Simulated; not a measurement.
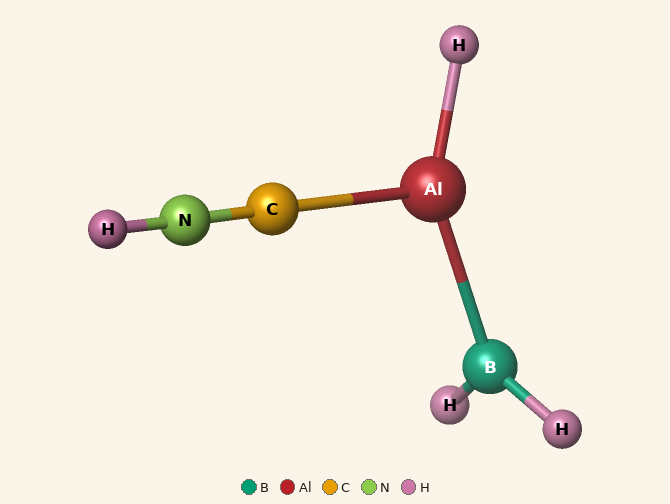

State: charge +1, singlet. Computed geometry: PBE0-D4/def2-TZVP optimisation. No frequency run is at hand to confirm it as a minimum. Method: RKS PBE-D4/def2-TZVPP.

What does the calculation give?

The species is CH₄AlBN⁺.
- dispersion correction: −9.9 kJ/mol

Timing: the PBE-D4/def2-TZVPP run behind this (8 atoms in its input) took 1.5 s of wall time on 2 threads of Arm Neoverse V2. The host was shared with other jobs. The program was a development build.
